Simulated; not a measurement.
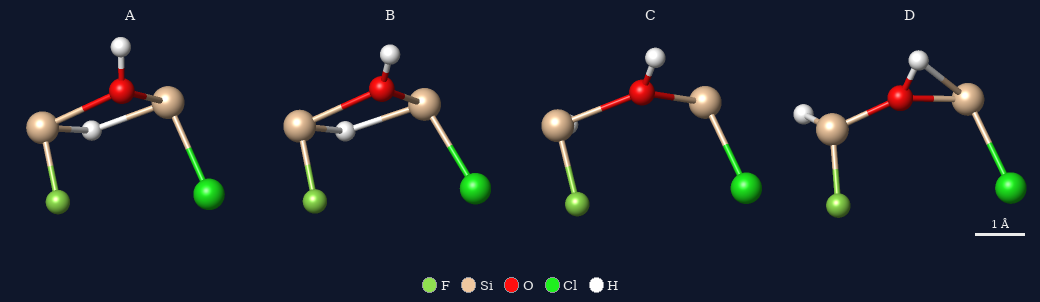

4 geometries from one relaxation of Si2H2OClF, in shuffled order. Style: ball-and-stick. Shown face on.

The run was meant to prepare an end point of a later path (hydrogen shift) calculation, from a guessed geometry; whether the relaxed structure still is that end point isn't judged here.

Method: UKS PBE-D4/def2-SVP. (collinear spin; force threshold 0.02 eV/Å; at most 50 steps)

Question: Put them in the order of the run, from the start to the converged end.

Answer: D, C, B, A. They are steps 0, 3, 7, 18, at +106.5 kcal/mol, +20.6 kcal/mol, +1.79 kcal/mol relative to the last. Over 17 accepted moves (18 points after the start) the energy falls by 106.5 kcal/mol. Largest force component: 8.6 eV/Å at the start, 0.0055 eV/Å at the end. The line search rejected the trial step at point 13 of the run, counted from 0. An H atom moves most after the best rigid fit: 1.44 Å. Largest moves by element: H 1.44 Å, Cl 0.73 Å, Si 0.58 Å, O 0.48 Å, F 0.30 Å. Near-neighbour distances that change, for instance: H–Si 3.459 → 1.718 Å, H–Si 1.807 → 2.507 Å, O–Si 1.541 → 1.893 Å, O–Si 1.592 → 1.908 Å. New bonds form, among them: H–Si (3.46 → 1.72 Å). Bond angles that change, for instance: Si–O–Si 137.6° → 95.7°, O–Si–H 110.4° → 77.6°, Si–O–H 85.5° → 117.0°.

Time and hardware: the PBE-D4/def2-SVP relaxation behind this (7 atoms in its input) took 49 s of wall time on 2 threads of Intel Xeon Platinum 8488C (Sapphire Rapids), with a peak memory of 0.22 GiB. The command was `dft run input.yaml --threads 2 --pin off --max-ram 3072MiB --backend cpu --events-out ev --progress --plain --runs-dir out`. The host was shared, and the program was a development build.
